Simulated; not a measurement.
# Distances in amorphous silicon

Amorphous silicon at 2.29 g/cm³. 80 atoms were melted at 2500 K with the modified Tersoff potential of Kumagai and co-workers (2007) and cooled to 300 K at 10 K/ps, then annealed at 800 K for 20 ps. After that the atoms were relaxed with PBE in the fixed cell. The density is an input, not a result. g(r) compares the number of pairs at each distance with that of a uniform spread of atoms; distances are smeared by 0.09 Å.

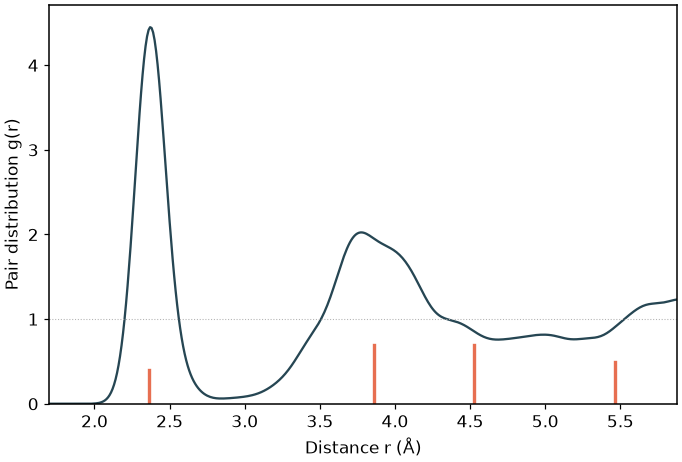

g(r) of Si–Si peaks at 2.4 Å. Counted to 2.8 Å, a Si atom has 4.1 Si neighbours on average. Bars mark the neighbour shells that the diamond structure has at this density, taller where they hold more atoms. The second peak, at 3.8 Å, stands near the second shell but is broad; the third shell, at 4.5 Å, has no peak of its own. Beyond 5.9 Å, half the width of the box, the cell's own copies would show.

Unless a measurement is named, the values are calculated.

Run time: 61 s on 4 threads of Arm Neoverse V1, shared host (relaxation of atoms, PBE, Si, 80 atoms, k-mesh 1×1×1, cutoff 420 eV).
